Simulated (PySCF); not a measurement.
Atomic calculation for Cl⁺

Cl⁺, configuration 1s2 2s2 2p6 3s1 3p5, multiplicity 3. Computed at this level: unrestricted HF, dyall-av2z, non-relativistic, point nucleus (PySCF).

**The input**
```python
from pyscf import gto, scf, dft, mp, cc
import basis_set_exchange as bse
mol = gto.M(atom="Cl 0 0 0", charge=1, spin=2, symmetry="D2h",
            basis=gto.basis.parse(bse.get_basis("dyall-av2z", elements=["Cl"], fmt="nwchem")))
mf = scf.UHF(mol)
mf.irrep_nelec = {'Ag': (3, 2), 'B1u': (2, 2), 'B2u': (2, 2), 'B3u': (2, 1)}
mf.kernel()
```

The script is an equivalent of what the driver set up; the driver started from orbitals of its own, so the log can be shorter than this script's would be, and it computed the properties (radii, ⟨L²⟩, response) afterwards. It held the occupations shell by shell, which the script's counts by irreducible representation don't always enforce.

**Output (extracts)**
```
damping factor = 0
level_shift factor = 0
DIIS = <class 'pyscf.scf.diis.CDIIS'>
diis_start_cycle = 1
diis_space = 10
diis_damp = 0
SCF conv_tol = 1e-09
SCF conv_tol_grad = None
number electrons alpha = 9  beta = 7
cycle= 1 E= -458.513498396142  delta_E= -0.00149  |g|= 0.0124  |ddm|= 0.0334
cycle= 2 E= -458.513594567351  delta_E= -9.62e-05  |g|= 0.00325  |ddm|= 0.00836
cycle= 3 E= -458.513601866313  delta_E= -7.3e-06  |g|= 0.000196  |ddm|= 0.00308
cycle= 4 E= -458.513601909525  delta_E= -4.32e-08  |g|= 5.09e-05  |ddm|= 0.000341
cycle= 5 E= -458.513601912072  delta_E= -2.55e-09  |g|= 1.23e-05  |ddm|= 8.92e-05
cycle= 6 E= -458.513601912198  delta_E= -1.26e-10  |g|= 2.41e-06  |ddm|= 2.02e-05
converged SCF energy = -458.513601912198  <S^2> = 2.0122805  2S+1 = 3.0081758
```

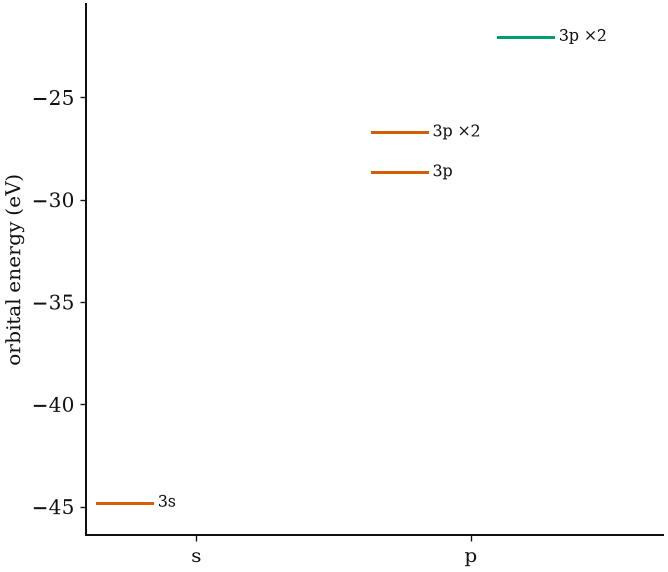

**Figure 1.** Orbital energies of the mean field, from the top down to −44.8 eV, by angular momentum, α spin at the left of each column and β at the right; ×n counts the orbitals under one label. Empty levels that the record names by l alone aren't drawn. The highest filled orbital is 3p β at −22.0 eV, the lowest empty one s β at −24.8 eV.

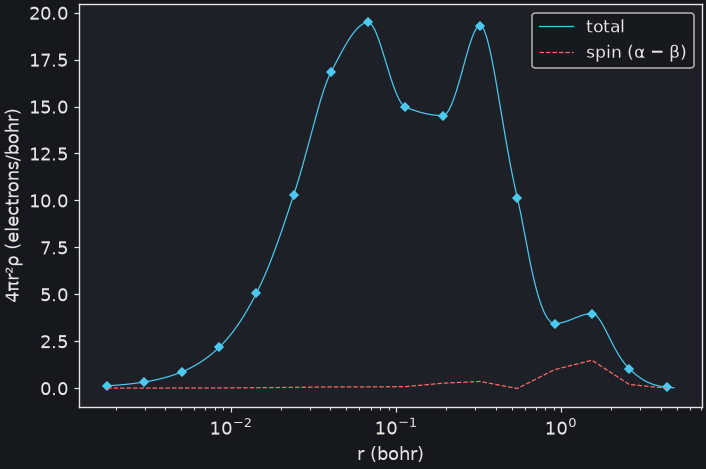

**Figure 2.** Spherically averaged radial density 4πr²ρ of the mean field and its spin part; markers are the stored points, which are sparse, and the line is a monotone interpolation between them. The largest stored value is 19.5 electrons/bohr at r = 0.068 bohr. Root-mean-square radii of the shells: 1s 0.106, 2p 0.451, 2s 0.481, 3s 1.59, 3p 1.87 bohr.

**Key numbers**

| quantity | value |
| --- | --- |
| outcome | converged |
| total energy | −458.513602 hartree |
| kinetic energy | 458.510259 hartree |
| −E/T (1 by the virial theorem at the basis-set limit) | 1.0000 |
| ⟨S²⟩ | 2.012 |
| ⟨L²⟩ | 2.01 |
| SCF iterations | 6 |
| hardware | 1 CPU thread, shared host |
| CPU time | 2.8 s (integrals apart) |

**Remarks**

The driver held the occupations shell by shell, and empty s levels lie below the filled 3p. This is not the ground configuration of the species. To bear in mind: unstable response matrix: no polarizability.
